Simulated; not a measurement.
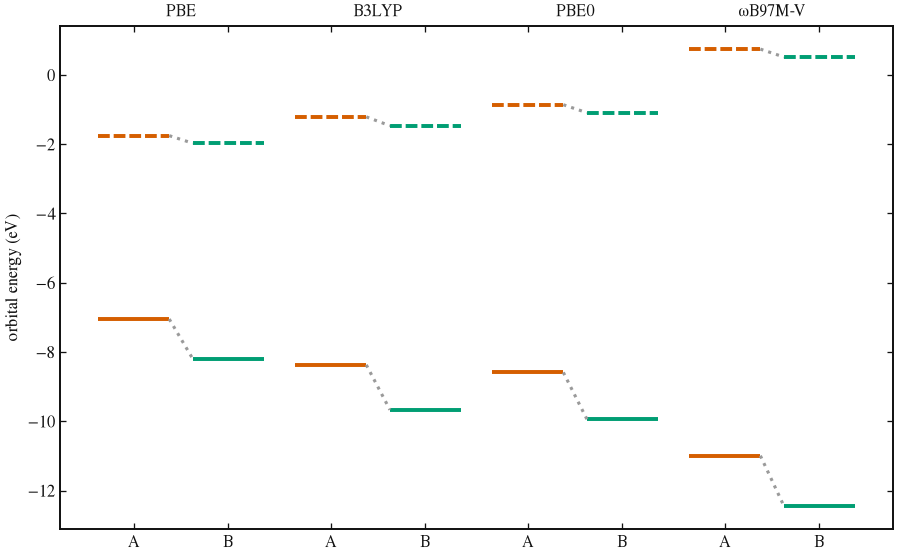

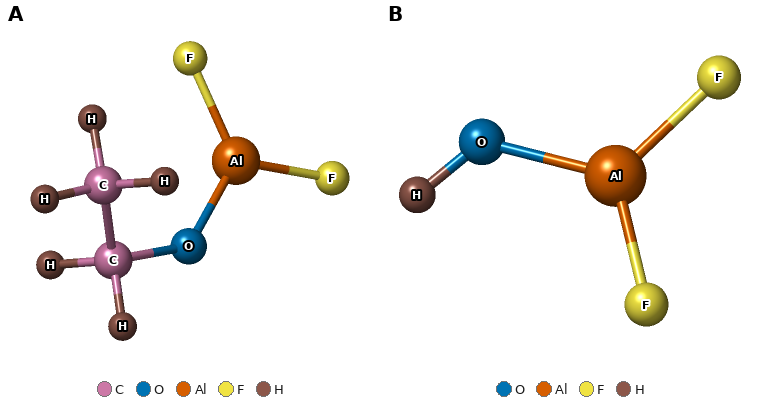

One change: A, C₂H₅AlF₂O (SMILES CC[O][Al]([F])[F]), becomes B, AlHOF₂ (SMILES [OH][Al]([F])[F]). C₂H₅ on O is replaced by H. HOMO (solid) and LUMO (dashed) computed in def2-TZVPP at PBE0-D4/def2-TZVP geometries, both minima by their frequencies, gas phase. Empty levels above zero depend strongly on the basis.

Q: What does the change do to HOMO and LUMO?

A: PBE: the HOMO falls by 1.15 eV, the LUMO falls by 0.22 eV, and the separation goes from 5.30 to 6.23 eV. B3LYP: the HOMO falls by 1.30 eV, the LUMO falls by 0.26 eV, and the separation goes from 7.16 to 8.20 eV. PBE0: the HOMO falls by 1.36 eV, the LUMO falls by 0.23 eV, and the separation goes from 7.73 to 8.85 eV. ωB97M-V: the HOMO falls by 1.46 eV, the LUMO falls by 0.23 eV, and the separation goes from 11.74 to 12.97 eV.

Q: Do the functionals agree on the effect?

A: They agree on the direction for both levels; the HOMO shift lies between −1.46 and −1.15 eV and the LUMO shift between −0.26 and −0.22 eV, while the separations themselves differ by up to 6.7 eV between functionals.

Caveats: one conformer of each flexible molecule.
